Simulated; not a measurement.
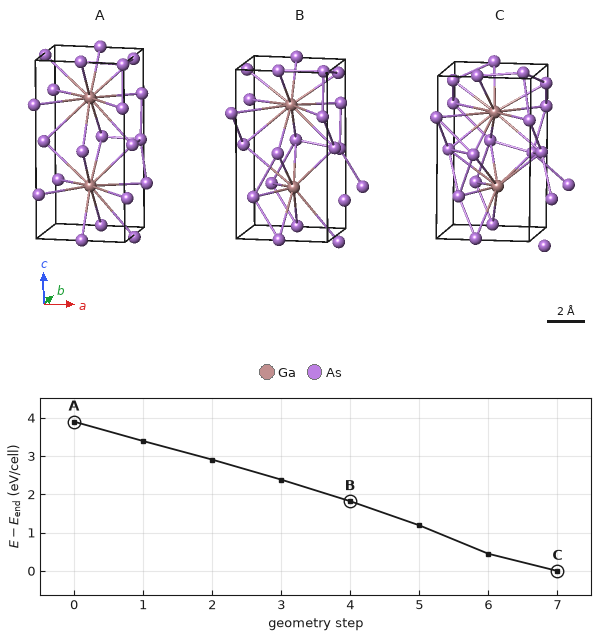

Frames of a relaxation of crystalline GaAs4 (a generated structure, set up in P1) (coarse preliminary run), marked on the history of the run. The picture is a ball-and-stick view of the cell of the calculation, seen slightly off an axis.

Method: DFT PBE, scalar-relativistic, plane waves, PAW.

The input:
```yaml
crystal:
  lattice:
    - [0.0036270294, 5.0315630109, -0.0699913191]
    - [-0.0573261175, -0.0699913191, 5.0341588363]
    - [10.043009898, 0.0072540587, -0.1146522351]
  atoms:
    - { symbol: Ga, position: [0.5070280052, 0.4791412013, 0.2667870973] }
    - { symbol: Ga, position: [0.5046824789, 0.5016531005, 0.7579510515] }
    - { symbol: As, position: [0.0279357597, 0.0093764776, 0.2466236612] }
    - { symbol: As, position: [0.9822889523, 0.0006219026, 0.7497029598] }
    - { symbol: As, position: [0.5328409462, 0.9789782726, 0.5017175952] }
    - { symbol: As, position: [0.5141627789, 1.0025117158, 0.0018066564] }
    - { symbol: As, position: [-0.0197900833, 0.5046217607, 0.5031487028] }
    - { symbol: As, position: [-0.0067249441, 0.5327103307, -0.0159820841] }
    - { symbol: As, position: [-0.0297606994, 0.97635279, 0.4932607218] }
    - { symbol: As, position: [-0.0126631944, 0.0140324483, -0.0050163621] }
basis:
  ecutwfc: 420
kpoints:
  mp_grid: { grid: [4, 4, 2] }
hamiltonian:
  xc: pbe
scf:
  occupations: { method: gaussian, width: 0.2 }
  lower_state_search: "off"
output:
  forces: true
  stress: true
  eigenvalues: true
relax:
  adjacent_minimum: "off"
  f_tol: 0.025
  max_steps: 60
  cell: { stress_tol: 0.25 }
```

Command:
```bash
dft run input.yaml --threads 1 --pin off --max-ram 2560MiB --backend cpu --events-out ev --progress --plain --runs-dir out
```

**What happens along the run?**

The run was cut off at its time limit before the relaxation converged, so the last structure is only a point on the way. As3 moves most relative to the cell: 1.08 Å along [2 1 0]. Largest moves by element: As 1.08 Å, Ga 0.38 Å. The drawn cell changes as follows: a 5.032 → 5.316 Å (+5.6 %), b 5.035 → 4.828 Å (−4.1 %), c 10.044 → 9.180 Å (−8.6 %), α 91.3° → 91.8°, β 89.9° → 88.2°, γ 91.6° → 93.7°; the volume changes by −7.6 %. Among the contacts that change: Ga1–As9 4.038 → 2.868 Å, As5–As7 3.328 → 4.456 Å, As3–As6 3.466 → 2.564 Å, As5–As7 (another image) 3.892 → 2.999 Å. Among the angles between lasting bonds that change: As9–As3–As10 168.3° → 96.9°, As3–As9–As4 169.8° → 115.6°, As10–As8–As10 174.8° → 125.2°. The space group stays P1 (No. 1). The energy falls by 3.900 eV per cell of the calculation in 7 geometry steps. The largest force component goes from 2.3 to 0.3 eV/Å. Pressure: 1.10 GPa at the start and 0.46 GPa at the end. Cost: 9.6 min on 1 thread of Intel(R) Xeon(R) Processor @ 2.50GHz (Skylake/Cascade Lake) (shared host), peak memory 0.67 GiB. From step 0 to 4: As3 moves most (0.80 Å), volume −1.7 %, energy −2.079 eV per cell of the calculation. From step 4 to 7: As9 moves most (0.49 Å), volume −6.1 %, energy −1.822 eV per cell of the calculation.

```
step  E − E(0), meV/atom  largest force component, eV/Å  pressure, GPa  volume, Å³/atom
   0                0.00                         2.2788           1.10           25.430
   1              -50.63                         0.9754           0.12           25.445
   2              -99.16                         1.2542          -0.32           25.383
   3             -151.47                         1.1816          -0.60           25.238
   4             -207.88                         1.2462          -0.71           25.003
   5             -270.88                         1.0212          -0.63           24.637
   6             -345.13                         0.7929           0.05           23.909
   7             -390.04                         0.3048           0.46           23.487
```
